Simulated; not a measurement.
# Layer-resolved density of states of 2H-MoTe₂ under Ga₂S₂

The density of states of 2H-MoTe₂ under Ga₂S₂, projected onto the atoms of each layer (PBE-D3(BJ), 48 × 48 k-points in the plane). Symbols along the top name the layers, the dashed line is the valence edge. The brightest or darkest 1 % of values share one colour.

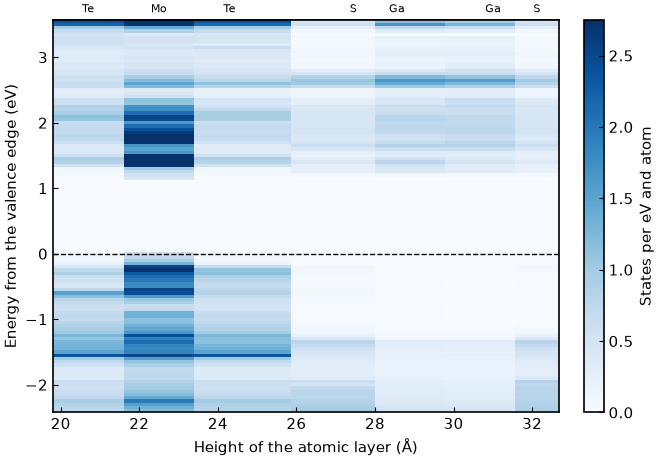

The lower sheet, 2H-MoTe₂, has hardly any states from −0.1 to 1.2 eV, the upper one, Ga₂S₂, from −1.2 to 1.2 eV. One pair of edges nearly coincides, so the kind of alignment isn't certain. Spin–orbit coupling is left out. Both sheets share one cell in the plane, so at least one of them is strained.

Unless a measurement is named, the values are calculated.

Run time: 2.9 min on 8 threads of Arm Neoverse V2, shared host (SCF, bands and DOS, PBE-D3(BJ), Ga2Te2MoS2, 7 atoms, k-mesh 48×48×1, cutoff 420 eV).
